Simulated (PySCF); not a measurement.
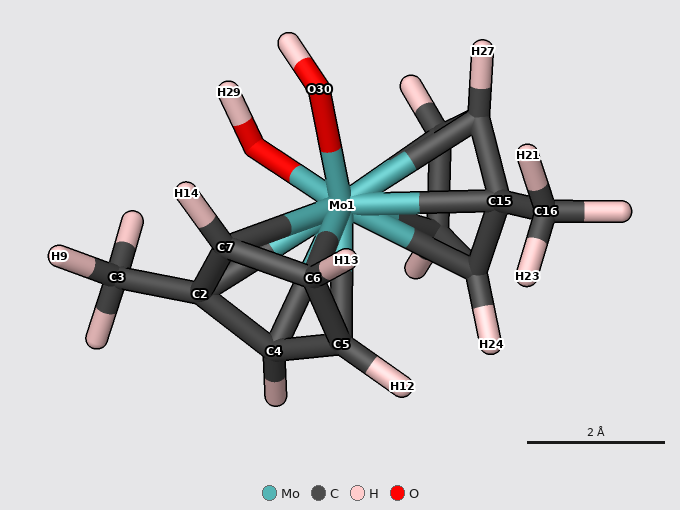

**Figure 1.** The input geometry (stick view, seen at a tilt; atoms are numbered from 1 in the order of the input). Sticks mark near contacts. Bond lengths as drawn: C–C 1.41 to 1.49 Å, C–H 1.09 to 1.11 Å, C–Mo 2.25 to 2.47 Å, H–O 0.97 Å and Mo–O 2.00 Å.

Run report: C12H16MoO2, excited-state calculation

The run: excited-state calculation of C12H16MoO2 (Mo(C5H4Me)2(OH)2). Method and program: TDDFT PBE0/def2-SVPD, vertical, gas phase, core orbitals frozen in the response (PySCF 2.14.0).

The geometry comes from this level: PBE0-D3(BJ)/def2-SVP. It belongs to a series of runs on one base structure; here: ligand (both): Cl to OH.

What the program printed:
```
coarse grid: 120248 points
cycle   1  E = -683.7606313488  dE = -5.029e+00  |g| = 1.733e+00  |ddm| = 2.017e+01
cycle   2  E = -667.3234659203  dE =  1.644e+01  |g| = 6.425e+00  |ddm| = 5.578e+02
cycle   3  E = -684.2971510268  dE = -1.697e+01  |g| = 7.899e-01  |ddm| = 5.580e+02
cycle   4  E = -684.3654042699  dE = -6.825e-02  |g| = 7.140e-01  |ddm| = 9.321e+00
cycle   5  E = -684.4619751003  dE = -9.657e-02  |g| = 3.073e-01  |ddm| = 5.295e+00
cycle   6  E = -684.4790241053  dE = -1.705e-02  |g| = 1.339e-01  |ddm| = 1.494e+00
cycle   7  E = -684.4828000067  dE = -3.776e-03  |g| = 2.744e-02  |ddm| = 8.644e-01
cycle   8  E = -684.4829715129  dE = -1.715e-04  |g| = 8.755e-03  |ddm| = 1.673e-01
cycle   9  E = -684.4829898514  dE = -1.834e-05  |g| = 2.247e-03  |ddm| = 4.874e-02
cycle  10  E = -684.4829911172  dE = -1.266e-06  |g| = 9.232e-04  |ddm| = 1.652e-02
final grid: 257272 points
cycle  11  E = -684.4832059971  dE = -1.519e-06  |g| = 1.547e-03  |ddm| = 1.217e-01
cycle  12  E = -684.4832046086  dE =  1.389e-06  |g| = 2.878e-03  |ddm| = 2.293e-02
cycle  13  E = -684.4832065630  dE = -1.954e-06  |g| = 4.823e-04  |ddm| = 1.555e-02
cycle  14  E = -684.4832066064  dE = -4.338e-08  |g| = 2.161e-04  |ddm| = 3.269e-03
cycle  15  E = -684.4832066164  dE = -1.003e-08  |g| = 7.490e-05  |ddm| = 1.158e-03
cycle  16  E = -684.4832066177  dE = -1.319e-09  |g| = 3.106e-05  |ddm| = 4.840e-04
cycle  17  E = -684.4832066180  dE = -2.879e-10  |g| = 1.012e-05  |ddm| = 2.420e-04
```

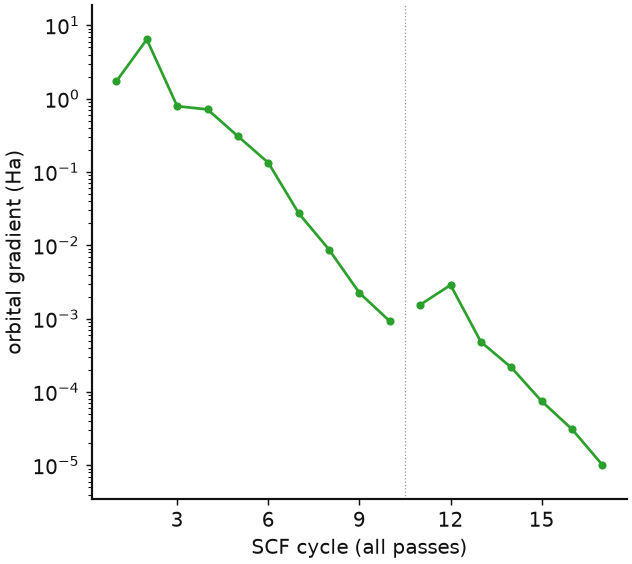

**Figure 2.** Convergence of the self-consistent field: orbital gradient against the SCF cycle. The dotted line marks the change from a coarse to the final integration grid. The first 10 cycles use a coarse grid, the final grid takes over at cycle 11, and the field converges after 17 cycles in all.

```
converged SCF energy = -684.4832066180

Static polarisability (au): isotropic 174.811, principal 153.684 167.491 203.257

Singlet excitations
state   eV       nm        f      main configurations
  1   2.6306    471.3   0.00133   H->L 0.86
  2   2.7084    457.8   0.00083   H->L+1 0.82, H->L+3 0.09
  3   2.9135    425.6   0.00104   H->L+2 0.91
  4   3.0713    403.7   0.00083   H->L+3 0.83, H->L+1 0.09
  5   4.4268    280.1   0.00636   H->L+4 0.97
  6   4.5600    271.9   0.00769   H-1->L 0.42, H->L+5 0.31, H-1->L+1 0.15
  7   4.6153    268.6   0.02712   H-1->L+1 0.57, H->L+5 0.30
  8   4.6925    264.2   0.02854   H-1->L 0.45, H->L+5 0.27, H-1->L+1 0.17
  9   4.7976    258.4   0.00449   H-1->L+2 0.57, H-2->L+1 0.26, H-2->L 0.10
 10   4.8963    253.2   0.00715   H-2->L 0.80

Triplet excitations (Tamm-Dancoff, eV): 2.0452 2.1333 2.4915 2.5267
```

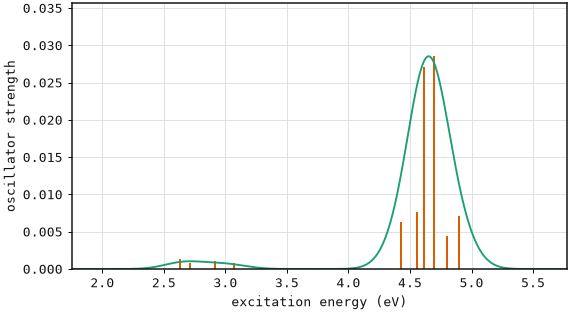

**Figure 3.** Computed excitations as sticks (degenerate states added up, dark ones marked on the axis), with a Gaussian envelope of 0.35 eV full width at half maximum, scaled to the tallest. Of the 10 states the lowest lies at 2.63 eV (f = 0.001); the strongest line is at 4.69 eV, or 264 nm (f = 0.029).

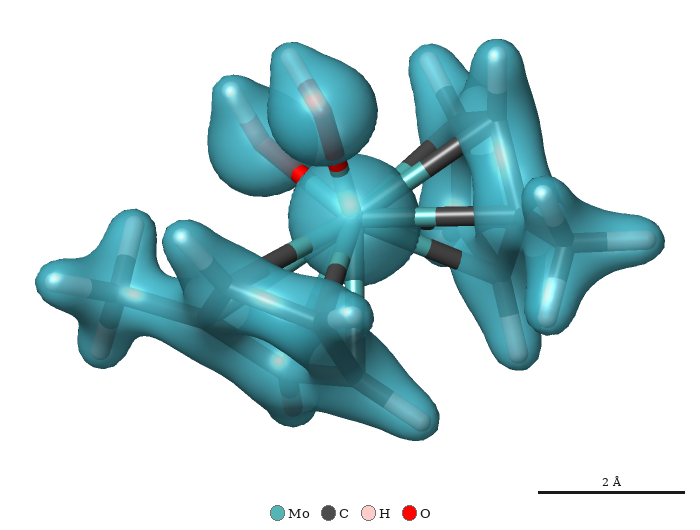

**Figure 4.** Isosurface of the total electron density at 1 e/Å³ (cyan), seen at a tilt. At this value the surface falls into five separate pieces. It is pinched off along the Mo–O (2.00 Å) and C–Mo (2.25 Å) contacts. On the grid the lowest density along these lines, outside the cores, is 2 e/Å³ (C–C, 1.41 Å), 0.81 e/Å³ (Mo–O, 2.00 Å), 0.53 e/Å³ (C–Mo, 2.25 Å) and 2.4 e/Å³ (O–H, 0.97 Å).

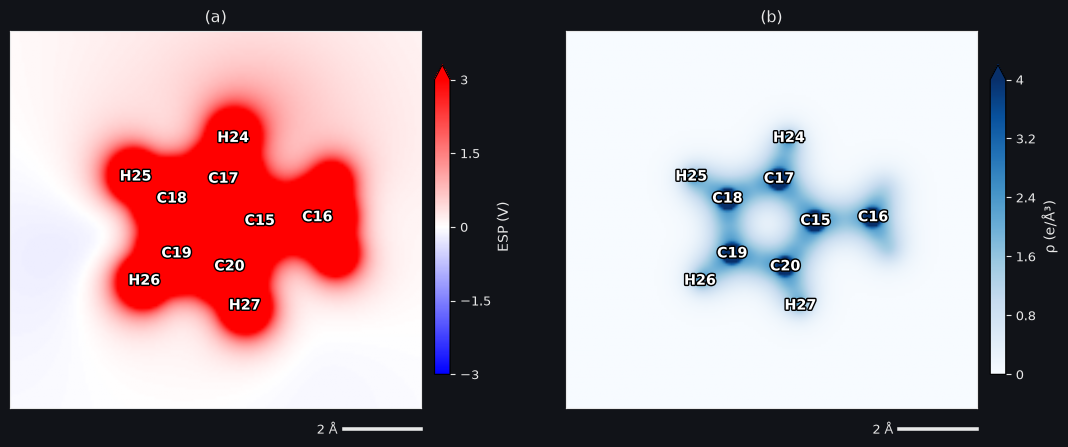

**Figure 5.** (a) molecular electrostatic potential; (b) total electron density on the plane of atoms C17, C18 and H25. Atoms in the plane: C and H. C–C (1.49 Å): ρ at the midpoint is about 1.7 e/Å³. The potential has no marked negative region in this plane.

The run was set up as follows.

Input:
```
{"job": {"kind": "uv", "xc": "PBE0", "basis": "def2-SVPD", "ip": false, "nstates": 10}, "charge": 0, "multiplicity": 1}
Mo     0.252950     0.186721    -0.143513
C     -0.475689     1.268593     1.956825
C     -0.189373     2.688388     2.274570
C     -1.582552     0.785955     1.217861
C     -1.440870    -0.635419     1.103196
C     -0.203035    -1.029586     1.693950
C      0.382503     0.169826     2.198317
H      0.356313     3.110855     1.409600
H      0.433251     2.779514     3.175278
H     -1.116131     3.260498     2.419127
H     -2.422889     1.385827     0.872651
H     -2.192628    -1.317552     0.718832
H      0.178414    -2.039747     1.823137
H      1.369825     0.238009     2.649522
C     -0.080913    -1.614828    -1.608841
C     -0.046623    -3.058354    -1.235767
C     -1.222103    -0.738326    -1.595492
C     -0.851627     0.545068    -2.097456
C      0.523871     0.444769    -2.454917
C      0.974437    -0.858539    -2.171791
H      0.955392    -3.345301    -0.887154
H     -0.304993    -3.697551    -2.096830
H     -0.762981    -3.284815    -0.432477
H     -2.233543    -1.034426    -1.332817
H     -1.497586     1.405621    -2.252601
H      1.142268     1.271557    -2.794380
H      2.006159    -1.196073    -2.239626
O      1.004383     2.036352    -0.274396
H      1.939149     2.047735    -0.025726
O      2.178629    -0.259664     0.176325
H      2.764532     0.474122    -0.051958
```

The first line tells a small driver script what to run in PySCF; the rest is the geometry in Å.

Command:
```bash
OMP_NUM_THREADS=2 python <driver script> task.json out
```

Key numbers:

```csv
quantity,value
outcome,converged
total energy,−684.483207 hartree
HOMO,−4.97 eV
LUMO,−0.45 eV
dipole moment,2.17 D
mean polarisability,174.81 a.u.
lowest singlet excitation,2.63 eV
hardware,"2 CPU threads, shared host"
wall time,11 min (CPU time 24 min)
peak memory,3.6 GiB
```

Spin–orbit coupling is left out, which matters for the heavy atoms.

Hardware: 2 threads of Intel Xeon at 2.5 GHz. The machine was shared with other jobs.
